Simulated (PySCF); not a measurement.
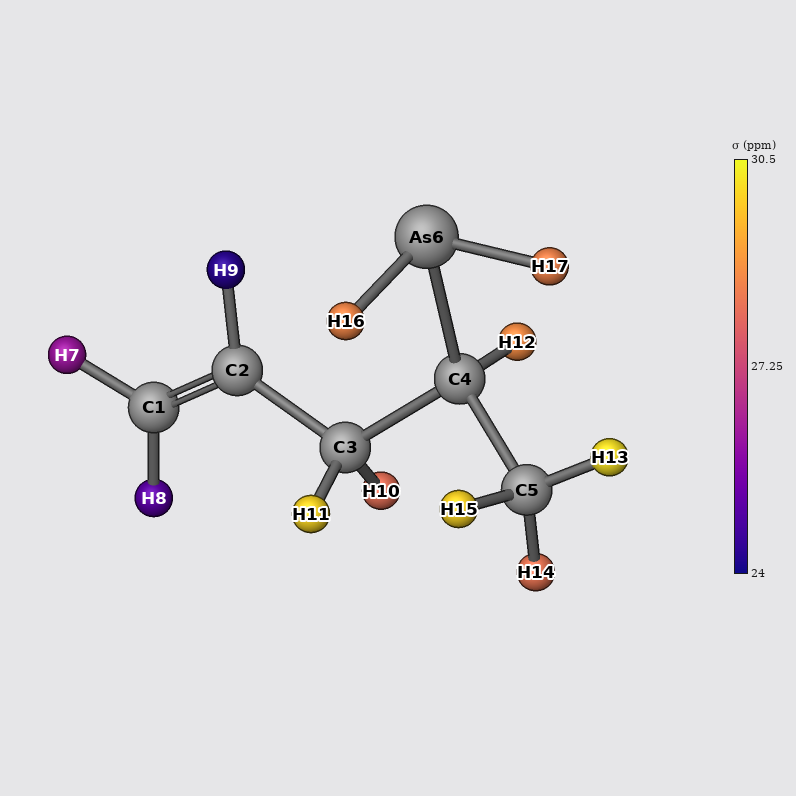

Atoms are coloured by their isotropic NMR shieldings (H only, the others grey). Geometry: a frame of a GFN2-xTB molecular-dynamics simulation, not a minimum. Level of theory: GIAO PBE0/pcSseg-1 NMR shielding, non-relativistic, gas phase (PySCF 2.14.0).

**Which H atom is the most shielded (lowest chemical shift)?**

H13 (30.15 ppm).

**Which H atom is the least shielded (highest chemical shift)?**

H9 (24.31 ppm).

**How wide is the range of H shifts?**

5.84 ppm.

List the isotropic NMR shieldings of the H atoms.

```csv
atom,σ (ppm)
H7,26.18
H8,25.06
H9,24.31
H10,28.19
H11,29.98
H12,28.73
H13,30.15
H14,28.28
H15,29.95
H16,28.63
H17,28.56
```

The PBE0/pcSseg-1 NMR shielding run behind this (17 atoms in its input) took 64 s on one thread (processor not recorded).
